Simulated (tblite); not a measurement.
# CH3F3GeS: geometry relaxation

CH3F3GeS, SMILES F[C](F)(F)[GeH2][SH], computed with GFN2-xTB geometry optimisation, gas phase (tblite 0.8.0).

It belongs to a series of runs on one base structure; here: H on Ge replaced by CF3.

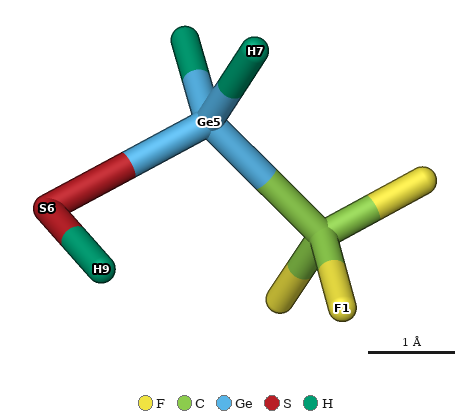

**Figure 1.** The starting structure (stick view, seen at a tilt; atoms are numbered from 1 in the order of the input). Sticks mark near contacts. Bond lengths as drawn: C–F 1.38 to 1.40 Å, C–Ge 1.94 Å, Ge–H 1.55 to 1.56 Å, Ge–S 2.22 Å and H–S 1.40 Å.

**The input**
```
{"job": {"kind": "relax", "xc": "GFN2-xTB", "basis": "xTB"}, "charge": 0, "multiplicity": 1}
F     -0.847700    -1.454700    -0.894100
C     -1.086300    -0.488200     0.065500
F     -1.129400    -1.099600     1.320100
F     -2.278800     0.155700    -0.189400
Ge     0.365200     0.803700     0.058900
S      2.284200    -0.221600     0.474400
H      0.436300     1.477000    -1.348900
H      0.113200     1.890900     1.136000
H      2.156900    -1.057200    -0.647600
```

The first line tells a small driver script what to run in tblite; the rest is the geometry in Å.

Launched with:
```bash
OMP_NUM_THREADS=1 python <driver script> task.json out
```

**Log**
```
step      E/eV     max force
  0    -627.42567    2.104
  1    -627.62265    1.109
  2    -627.72072    1.071
  3    -627.74249    0.513
  4    -627.75250    0.199
  5    -627.75392    0.143
  6    -627.75653    0.152
  7    -627.75764    0.146
  8    -627.75879    0.077
  9    -627.75928    0.077
 10    -627.75983    0.109
 11    -627.76061    0.130
 12    -627.76152    0.113
 13    -627.76212    0.073
 14    -627.76248    0.069
 15    -627.76288    0.085
 16    -627.76341    0.115
 17    -627.76401    0.104
 18    -627.76442    0.054
 19    -627.76462    0.044
 20    -627.76479    0.043
 21    -627.76509    0.064
 22    -627.76559    0.085
 23    -627.76608    0.071
 24    -627.76632    0.035
 25    -627.76644    0.032
 26    -627.76651    0.033
 27    -627.76661    0.038
 28    -627.76679    0.040
 29    -627.76703    0.048
 30    -627.76729    0.056
 31    -627.76758    0.050
 32    -627.76785    0.044
 33    -627.76803    0.031
 34    -627.76814    0.034
 35    -627.76823    0.036
 36    -627.76835    0.048
 37    -627.76854    0.063
 38    -627.76883    0.077
 39    -627.76922    0.072
 40    -627.76965    0.090
 41    -627.77003    0.074
 42    -627.77042    0.088
 43    -627.77084    0.044
 44    -627.77094    0.072
 45    -627.77109    0.026
 46    -627.77114    0.027
 47    -627.77129    0.023
 48    -627.77137    0.025
 49    -627.77146    0.030
 50    -627.77157    0.026
 51    -627.77165    0.027
 52    -627.77168    0.016
 53    -627.77170    0.014
 54    -627.77171    0.014
 55    -627.77174    0.014
 56    -627.77176    0.013
 57    -627.77178    0.012
 58    -627.77179    0.010
 59    -627.77180    0.011
 60    -627.77181    0.012
 61    -627.77183    0.015
 62    -627.77186    0.018
 63    -627.77190    0.025
 64    -627.77197    0.031
 65    -627.77209    0.041
 66    -627.77223    0.042
 67    -627.77236    0.032
 68    -627.77243    0.015
 69    -627.77245    0.011
 70    -627.77247    0.012
 71    -627.77250    0.017
 72    -627.77255    0.031
 73    -627.77269    0.050
 74    -627.77286    0.074
 75    -627.77325    0.075
 76    -627.77350    0.054
 77    -627.77357    0.050
 78    -627.77365    0.015
 79    -627.77366    0.014
 80    -627.77369    0.012
 81    -627.77372    0.011
 82    -627.77374    0.009
```

**Trajectory as extended XYZ (Å, eV, eV/Å), 24 of the 83 frames kept, from step=0 to step=82**
```
9
Properties=species:S:1:pos:R:3:forces:R:3 step=0 energy=-627.42567
F    -0.8477   -1.4547   -0.8941   -0.8100   0.8050   1.1380
C    -1.0863   -0.4882    0.0655   -0.7830  -0.7730   0.3090
F    -1.1294   -1.0996    1.3201   -0.4860   0.4930  -1.7790
F    -2.2788    0.1557   -0.1894    1.0440  -1.3470   0.3330
Ge    0.3652    0.8037    0.0589    1.4660   1.5050  -0.1150
S     2.2842   -0.2216    0.4744   -0.3560  -0.6070  -0.9850
H     0.4363    1.4770   -1.3489   -0.1890  -0.2780   0.5270
H     0.1132    1.8909    1.1360    0.0100  -0.4870  -0.4030
H     2.1569   -1.0572   -0.6476    0.1050   0.6890   0.9750
9
Properties=species:S:1:pos:R:3:forces:R:3 step=4 energy=-627.75250
F    -0.8946   -1.4391   -0.8543   -0.0150   0.0180   0.0000
C    -1.0696   -0.4753    0.0732   -0.1060  -0.0700   0.0090
F    -1.1690   -1.0977    1.2595   -0.0510   0.0140  -0.0300
F    -2.2612    0.0886   -0.1768   -0.0180  -0.0500   0.0020
Ge    0.4301    0.8635    0.0490    0.1030  -0.0550  -0.0090
S     2.2785   -0.2389    0.4459    0.1450   0.0660   0.1200
H     0.4246    1.4690   -1.3249   -0.0590   0.0910  -0.0670
H     0.1185    1.8682    1.1164    0.0650   0.0050   0.0030
H     2.1562   -1.0324   -0.6132   -0.0650  -0.0190  -0.0280
9
Properties=species:S:1:pos:R:3:forces:R:3 step=7 energy=-627.75764
F    -0.8990   -1.4396   -0.8547    0.0160  -0.0200  -0.0270
C    -1.0744   -0.4771    0.0732   -0.0170  -0.0160  -0.0050
F    -1.1784   -1.0992    1.2574   -0.0080  -0.0150   0.0310
F    -2.2669    0.0806   -0.1770   -0.0300   0.0330  -0.0230
Ge    0.4428    0.8598    0.0465   -0.0460  -0.0220  -0.0170
S     2.2956   -0.2342    0.4549    0.0360  -0.0370  -0.0990
H     0.4170    1.4793   -1.3301   -0.0240   0.0240   0.0260
H     0.1278    1.8672    1.1151    0.0690  -0.0110  -0.0160
H     2.1490   -1.0308   -0.6106    0.0030   0.0650   0.1310
9
Properties=species:S:1:pos:R:3:forces:R:3 step=11 energy=-627.76061
F    -0.9002   -1.4427   -0.8575   -0.0180   0.0080   0.0250
C    -1.0808   -0.4812    0.0723   -0.0060  -0.0120   0.0010
F    -1.1865   -1.1025    1.2579   -0.0150   0.0060  -0.0430
F    -2.2721    0.0802   -0.1817    0.0390  -0.0140  -0.0080
Ge    0.4422    0.8524    0.0426    0.0120  -0.0010   0.0170
S     2.3098   -0.2255    0.4496   -0.0340   0.1190   0.0410
H     0.4070    1.4893   -1.3260   -0.0180  -0.0050   0.0100
H     0.1492    1.8637    1.1112    0.0330  -0.0010   0.0150
H     2.1450   -1.0278   -0.5936    0.0070  -0.0990  -0.0580
9
Properties=species:S:1:pos:R:3:forces:R:3 step=14 energy=-627.76248
F    -0.9032   -1.4458   -0.8573   -0.0010  -0.0090  -0.0080
C    -1.0837   -0.4840    0.0709    0.0020  -0.0090  -0.0020
F    -1.1947   -1.1059    1.2542   -0.0160  -0.0040   0.0040
F    -2.2714    0.0802   -0.1878    0.0040   0.0040  -0.0090
Ge    0.4385    0.8478    0.0412    0.0110   0.0340   0.0140
S     2.3138   -0.2044    0.4432    0.0180  -0.0110  -0.0340
H     0.3966    1.4949   -1.3181   -0.0250   0.0030  -0.0470
H     0.1725    1.8602    1.1101   -0.0170   0.0280   0.0610
H     2.1451   -1.0370   -0.5816    0.0240  -0.0360   0.0210
9
Properties=species:S:1:pos:R:3:forces:R:3 step=18 energy=-627.76442
F    -0.9059   -1.4506   -0.8584    0.0300   0.0140   0.0010
C    -1.0848   -0.4881    0.0692    0.0140   0.0260   0.0040
F    -1.2069   -1.1097    1.2510    0.0040   0.0030   0.0100
F    -2.2686    0.0815   -0.1965   -0.0060   0.0170  -0.0100
Ge    0.4371    0.8546    0.0429   -0.0200   0.0000  -0.0180
S     2.3232   -0.1870    0.4278    0.0320  -0.0310  -0.0310
H     0.3786    1.4999   -1.3226   -0.0250  -0.0060   0.0260
H     0.1884    1.8640    1.1267   -0.0230  -0.0280  -0.0150
H     2.1523   -1.0585   -0.5653   -0.0060   0.0050   0.0330
9
Properties=species:S:1:pos:R:3:forces:R:3 step=21 energy=-627.76509
F    -0.9024   -1.4500   -0.8584    0.0190   0.0260   0.0110
C    -1.0851   -0.4873    0.0692   -0.0060  -0.0010   0.0060
F    -1.2119   -1.1104    1.2501    0.0010   0.0240  -0.0150
F    -2.2678    0.0841   -0.2020    0.0230  -0.0060   0.0020
Ge    0.4350    0.8548    0.0414    0.0520  -0.0300   0.0230
S     2.3320   -0.1802    0.4179   -0.0140   0.0490   0.0220
H     0.3663    1.5025   -1.3196   -0.0220   0.0070  -0.0060
H     0.1945    1.8603    1.1297   -0.0300  -0.0200  -0.0100
H     2.1530   -1.0679   -0.5535   -0.0220  -0.0490  -0.0330
9
Properties=species:S:1:pos:R:3:forces:R:3 step=25 energy=-627.76644
F    -0.8887   -1.4427   -0.8569   -0.0020  -0.0180  -0.0100
C    -1.0813   -0.4817    0.0704    0.0180  -0.0140  -0.0040
F    -1.2195   -1.1060    1.2485   -0.0030   0.0060   0.0110
F    -2.2610    0.0899   -0.2117    0.0200   0.0010   0.0000
Ge    0.4400    0.8539    0.0421   -0.0040   0.0060  -0.0020
S     2.3463   -0.1676    0.3983   -0.0020   0.0000  -0.0040
H     0.3382    1.5059   -1.3158    0.0070   0.0110   0.0030
H     0.1890    1.8490    1.1360   -0.0020   0.0050   0.0040
H     2.1505   -1.0947   -0.5361   -0.0320   0.0030   0.0040
9
Properties=species:S:1:pos:R:3:forces:R:3 step=29 energy=-627.76703
F    -0.8854   -1.4476   -0.8584    0.0040  -0.0150   0.0450
C    -1.0734   -0.4858    0.0694   -0.0080   0.0210  -0.0010
F    -1.2205   -1.1020    1.2510    0.0310  -0.0290  -0.0220
F    -2.2500    0.0914   -0.2143   -0.0130   0.0140  -0.0260
Ge    0.4418    0.8558    0.0423   -0.0180   0.0140  -0.0050
S     2.3477   -0.1650    0.3924    0.0150  -0.0250  -0.0200
H     0.3351    1.5116   -1.3139    0.0070   0.0070   0.0080
H     0.1839    1.8475    1.1382    0.0010  -0.0010   0.0010
H     2.1344   -1.0999   -0.5319   -0.0180   0.0150   0.0210
9
Properties=species:S:1:pos:R:3:forces:R:3 step=32 energy=-627.76785
F    -0.8749   -1.4564   -0.8531    0.0100  -0.0060   0.0270
C    -1.0630   -0.4883    0.0677   -0.0230   0.0120  -0.0040
F    -1.2242   -1.1003    1.2492    0.0250  -0.0090  -0.0120
F    -2.2324    0.0983   -0.2297   -0.0240  -0.0100  -0.0160
Ge    0.4430    0.8601    0.0415    0.0380  -0.0140   0.0180
S     2.3615   -0.1524    0.3671   -0.0250   0.0160  -0.0070
H     0.3142    1.5259   -1.3063    0.0120   0.0150  -0.0120
H     0.1832    1.8400    1.1462   -0.0010   0.0120   0.0130
H     2.1062   -1.1209   -0.5078   -0.0110  -0.0160  -0.0070
9
Properties=species:S:1:pos:R:3:forces:R:3 step=36 energy=-627.76835
F    -0.8698   -1.4627   -0.8473    0.0140   0.0130  -0.0130
C    -1.0603   -0.4882    0.0658    0.0070  -0.0010   0.0000
F    -1.2184   -1.0995    1.2484   -0.0060   0.0260   0.0100
F    -2.2294    0.0968   -0.2363   -0.0110  -0.0340   0.0040
Ge    0.4461    0.8628    0.0432   -0.0400   0.0230  -0.0120
S     2.3605   -0.1512    0.3597    0.0150  -0.0230  -0.0090
H     0.3161    1.5336   -1.3048    0.0120   0.0040   0.0170
H     0.1794    1.8410    1.1504    0.0100  -0.0050  -0.0030
H     2.0894   -1.1266   -0.5043   -0.0020  -0.0030   0.0070
9
Properties=species:S:1:pos:R:3:forces:R:3 step=39 energy=-627.76922
F    -0.8555   -1.4674   -0.8416    0.0170   0.0140  -0.0070
C    -1.0572   -0.4865    0.0623    0.0120   0.0060   0.0030
F    -1.2048   -1.0878    1.2520   -0.0140   0.0100   0.0110
F    -2.2347    0.0785   -0.2426    0.0030  -0.0180   0.0010
Ge    0.4452    0.8707    0.0451   -0.0290  -0.0020  -0.0180
S     2.3548   -0.1583    0.3527   -0.0180  -0.0560  -0.0410
H     0.3331    1.5473   -1.3002   -0.0080   0.0140   0.0020
H     0.1716    1.8441    1.1547    0.0170  -0.0060   0.0010
H     2.0612   -1.1346   -0.5075    0.0200   0.0380   0.0470
9
Properties=species:S:1:pos:R:3:forces:R:3 step=43 energy=-627.77084
F    -0.8150   -1.4757   -0.8299    0.0160  -0.0120   0.0080
C    -1.0469   -0.4849    0.0561   -0.0050  -0.0070   0.0030
F    -1.2072   -1.0681    1.2532    0.0000  -0.0090   0.0020
F    -2.2273    0.0546   -0.2780    0.0020   0.0130  -0.0030
Ge    0.4423    0.8831    0.0428    0.0330   0.0060  -0.0020
S     2.3670   -0.1428    0.2890   -0.0360   0.0140   0.0220
H     0.3061    1.5918   -1.2822   -0.0170   0.0190  -0.0160
H     0.1868    1.8329    1.1776    0.0090  -0.0070   0.0010
H     2.0079   -1.1849   -0.4539   -0.0040  -0.0170  -0.0150
9
Properties=species:S:1:pos:R:3:forces:R:3 step=46 energy=-627.77114
F    -0.7992   -1.4826   -0.8234    0.0120  -0.0020   0.0090
C    -1.0404   -0.4857    0.0537    0.0030   0.0000   0.0010
F    -1.2066   -1.0620    1.2536    0.0000   0.0000  -0.0020
F    -2.2197    0.0487   -0.2921    0.0040   0.0030  -0.0010
Ge    0.4439    0.8892    0.0418   -0.0130   0.0150  -0.0140
S     2.3674   -0.1388    0.2649    0.0000  -0.0040   0.0270
H     0.2959    1.6108   -1.2763   -0.0150   0.0110  -0.0030
H     0.1899    1.8285    1.1865    0.0110  -0.0090  -0.0020
H     1.9824   -1.2020   -0.4338   -0.0020  -0.0130  -0.0150
9
Properties=species:S:1:pos:R:3:forces:R:3 step=50 energy=-627.77157
F    -0.7803   -1.4867   -0.8151   -0.0060  -0.0050  -0.0050
C    -1.0353   -0.4844    0.0522    0.0030   0.0020   0.0020
F    -1.2039   -1.0540    1.2549    0.0060   0.0080   0.0070
F    -2.2169    0.0385   -0.3025    0.0010  -0.0030  -0.0150
Ge    0.4421    0.8967    0.0360    0.0150  -0.0160   0.0130
S     2.3606   -0.1448    0.2567   -0.0060   0.0200   0.0150
H     0.2867    1.6318   -1.2738   -0.0100   0.0010  -0.0040
H     0.1968    1.8229    1.1917    0.0030   0.0100   0.0070
H     1.9636   -1.2140   -0.4253   -0.0050  -0.0160  -0.0190
9
Properties=species:S:1:pos:R:3:forces:R:3 step=53 energy=-627.77170
F    -0.7871   -1.4852   -0.8171   -0.0010  -0.0010   0.0020
C    -1.0375   -0.4842    0.0532   -0.0010  -0.0010  -0.0020
F    -1.2012   -1.0554    1.2560    0.0000   0.0060   0.0020
F    -2.2202    0.0397   -0.2966    0.0020  -0.0020  -0.0090
Ge    0.4420    0.8945    0.0366   -0.0020   0.0040   0.0030
S     2.3552   -0.1497    0.2740    0.0050  -0.0090  -0.0020
H     0.2931    1.6246   -1.2782   -0.0070  -0.0070   0.0100
H     0.1952    1.8266    1.1879    0.0030   0.0030  -0.0010
H     1.9741   -1.2049   -0.4409    0.0010   0.0070  -0.0020
9
Properties=species:S:1:pos:R:3:forces:R:3 step=57 energy=-627.77178
F    -0.7840   -1.4872   -0.8150    0.0070  -0.0050   0.0080
C    -1.0363   -0.4841    0.0523    0.0020   0.0020  -0.0020
F    -1.2012   -1.0515    1.2569   -0.0100   0.0030  -0.0060
F    -2.2183    0.0375   -0.3031    0.0000   0.0010   0.0050
Ge    0.4425    0.8956    0.0374   -0.0030  -0.0070   0.0020
S     2.3550   -0.1513    0.2719    0.0020   0.0020  -0.0020
H     0.2865    1.6270   -1.2749    0.0020  -0.0010  -0.0020
H     0.1987    1.8268    1.1896    0.0000   0.0020   0.0040
H     1.9708   -1.2069   -0.4403    0.0000   0.0020  -0.0050
9
Properties=species:S:1:pos:R:3:forces:R:3 step=61 energy=-627.77183
F    -0.7804   -1.4897   -0.8119    0.0010   0.0030   0.0000
C    -1.0355   -0.4839    0.0515   -0.0060  -0.0040   0.0100
F    -1.2039   -1.0484    1.2566   -0.0060  -0.0050   0.0130
F    -2.2171    0.0367   -0.3064    0.0010   0.0010  -0.0120
Ge    0.4424    0.8954    0.0389    0.0050   0.0090  -0.0020
S     2.3553   -0.1519    0.2695   -0.0010   0.0040  -0.0020
H     0.2841    1.6276   -1.2731    0.0060   0.0000   0.0010
H     0.2000    1.8275    1.1916    0.0000  -0.0080  -0.0030
H     1.9685   -1.2071   -0.4418    0.0010   0.0010  -0.0060
9
Properties=species:S:1:pos:R:3:forces:R:3 step=64 energy=-627.77197
F    -0.7748   -1.4942   -0.8045   -0.0170   0.0220   0.0130
C    -1.0372   -0.4845    0.0531    0.0040   0.0060   0.0200
F    -1.2148   -1.0434    1.2595    0.0010  -0.0100   0.0070
F    -2.2166    0.0356   -0.3138    0.0160  -0.0110  -0.0240
Ge    0.4432    0.8946    0.0428   -0.0240  -0.0030  -0.0140
S     2.3538   -0.1542    0.2716    0.0140  -0.0100  -0.0030
H     0.2841    1.6232   -1.2709    0.0070   0.0050  -0.0010
H     0.2039    1.8288    1.1937   -0.0030  -0.0060   0.0030
H     1.9719   -1.2000   -0.4566    0.0030   0.0070  -0.0010
9
Properties=species:S:1:pos:R:3:forces:R:3 step=68 energy=-627.77243
F    -0.7515   -1.5064   -0.7742   -0.0100  -0.0050   0.0070
C    -1.0377   -0.4847    0.0617    0.0010   0.0010  -0.0070
F    -1.2485   -1.0262    1.2701    0.0020   0.0120  -0.0060
F    -2.2058    0.0276   -0.3503    0.0050  -0.0040   0.0040
Ge    0.4428    0.8944    0.0514    0.0000  -0.0140   0.0050
S     2.3533   -0.1605    0.2622   -0.0010   0.0040  -0.0020
H     0.2782    1.6223   -1.2612    0.0020   0.0110  -0.0050
H     0.2150    1.8270    1.2054   -0.0050  -0.0040   0.0040
H     1.9679   -1.1875   -0.4901    0.0070  -0.0020  -0.0010
9
Properties=species:S:1:pos:R:3:forces:R:3 step=71 energy=-627.77250
F    -0.7442   -1.5116   -0.7654   -0.0040  -0.0130  -0.0020
C    -1.0361   -0.4848    0.0615   -0.0040  -0.0040  -0.0010
F    -1.2543   -1.0185    1.2718    0.0020   0.0060   0.0100
F    -2.2019    0.0230   -0.3609   -0.0090   0.0080  -0.0040
Ge    0.4425    0.8948    0.0537    0.0040   0.0130  -0.0110
S     2.3529   -0.1611    0.2548    0.0040  -0.0020  -0.0010
H     0.2758    1.6275   -1.2575    0.0020   0.0040   0.0100
H     0.2172    1.8258    1.2105   -0.0050  -0.0130  -0.0030
H     1.9618   -1.1891   -0.4936    0.0090   0.0020   0.0010
9
Properties=species:S:1:pos:R:3:forces:R:3 step=75 energy=-627.77325
F    -0.7168   -1.5626   -0.6903   -0.0040  -0.0020  -0.0030
C    -1.0364   -0.4891    0.0626    0.0090   0.0060   0.0280
F    -1.3164   -0.9510    1.2898    0.0120  -0.0050   0.0130
F    -2.1766    0.0030   -0.4397   -0.0210   0.0110  -0.0270
Ge    0.4441    0.8908    0.0644   -0.0270   0.0330  -0.0620
S     2.3608   -0.1589    0.2115    0.0300  -0.0290   0.0030
H     0.2619    1.6610   -1.2258    0.0010  -0.0170   0.0280
H     0.2287    1.7957    1.2431   -0.0020  -0.0170   0.0090
H     1.9642   -1.1829   -0.5408    0.0030   0.0210   0.0110
9
Properties=species:S:1:pos:R:3:forces:R:3 step=78 energy=-627.77365
F    -0.7137   -1.5812   -0.6598    0.0020  -0.0020  -0.0020
C    -1.0382   -0.4898    0.0644    0.0010   0.0050  -0.0050
F    -1.3378   -0.9230    1.2973    0.0030   0.0050   0.0030
F    -2.1683   -0.0032   -0.4680   -0.0030   0.0010  -0.0010
Ge    0.4447    0.8882    0.0625    0.0010   0.0000  -0.0030
S     2.3653   -0.1613    0.2032   -0.0020   0.0060   0.0030
H     0.2576    1.6744   -1.2141    0.0000  -0.0100  -0.0070
H     0.2293    1.7777    1.2528    0.0040  -0.0100   0.0100
H     1.9746   -1.1757   -0.5634   -0.0060   0.0060   0.0020
9
Properties=species:S:1:pos:R:3:forces:R:3 step=82 energy=-627.77374
F    -0.7189   -1.5773   -0.6671   -0.0050   0.0050   0.0020
C    -1.0394   -0.4887    0.0636    0.0000  -0.0040   0.0050
F    -1.3311   -0.9269    1.2971    0.0020   0.0040  -0.0080
F    -2.1732   -0.0001   -0.4593    0.0040  -0.0030  -0.0010
Ge    0.4447    0.8875    0.0610   -0.0030   0.0020   0.0080
S     2.3636   -0.1621    0.2132    0.0010   0.0050   0.0010
H     0.2620    1.6662   -1.2203    0.0000   0.0000  -0.0050
H     0.2278    1.7772    1.2511    0.0010  -0.0050  -0.0020
H     1.9780   -1.1698   -0.5644   -0.0020  -0.0030  -0.0020
```

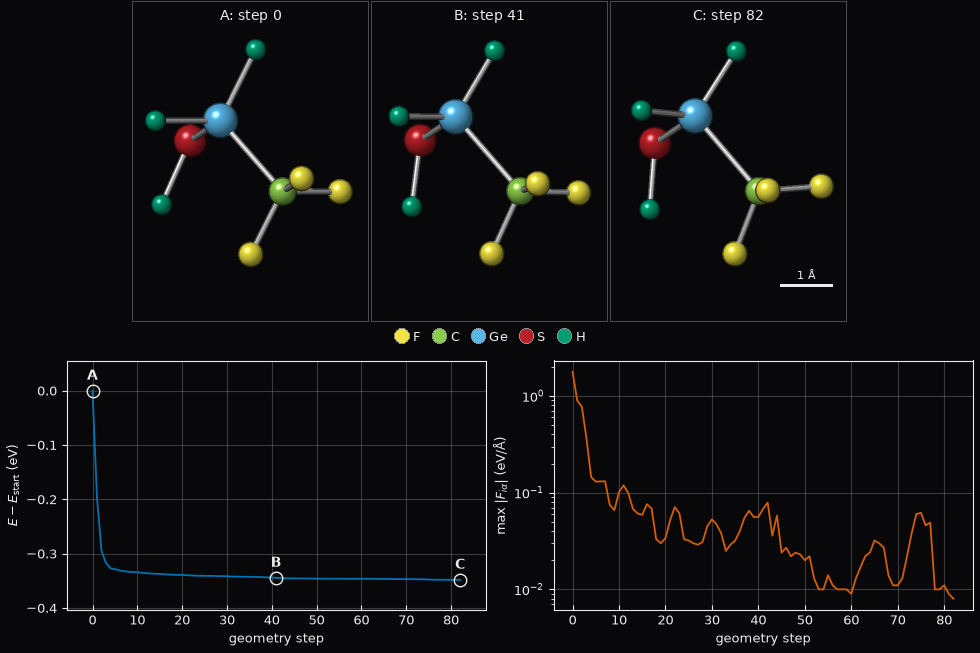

**Figure 2.** Frames of the relaxation (ball-and-stick view, seen at a tilt) above the curves, on which the letters mark them (steps are counted from 0).

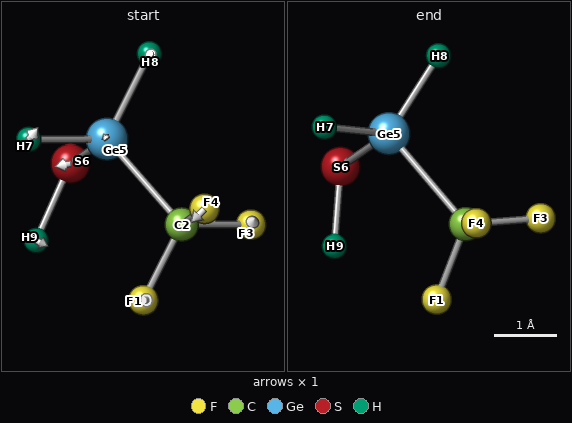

**Figure 3.** Before (left) and after (right) the relaxation, at one scale (ball-and-stick view, seen at a tilt). The white arrows give the displacements, at true length. Over 82 geometry steps the energy falls by 0.348 eV. Largest force component: 1.8 eV/Å at the start, 0.008 eV/Å at the end. The largest move after the best rigid fit is that of F4, 0.33 Å. Largest moves by element: F 0.33 Å, H 0.29 Å, S 0.28 Å, Ge 0.12 Å, C 0.05 Å. Distances before and after: C2–Ge5 1.943 → 2.024 Å, S6–H9 1.405 → 1.330 Å, C2–F3 1.396 → 1.341 Å, Ge5–H7 1.562 → 1.510 Å. Among the angles that change: S6–Ge5–H7 109.2° → 114.3°, F3–C2–Ge5 108.5° → 112.5°, F1–C2–F4 110.3° → 106.5°. (Atoms are counted from 1 in the order of the input.)

**Key numbers**

| quantity | value |
| --- | --- |
| outcome | converged |
| total energy | −627.7737 eV |
| hardware | 1 CPU thread, shared host |
| peak memory | 0.18 GiB |

Cost: the GFN2-xTB geometry optimisation behind this (9 atoms in its input) took 0.39 s of wall time on one thread of Arm Neoverse V1. The machine was shared with other jobs, which can slow a run.
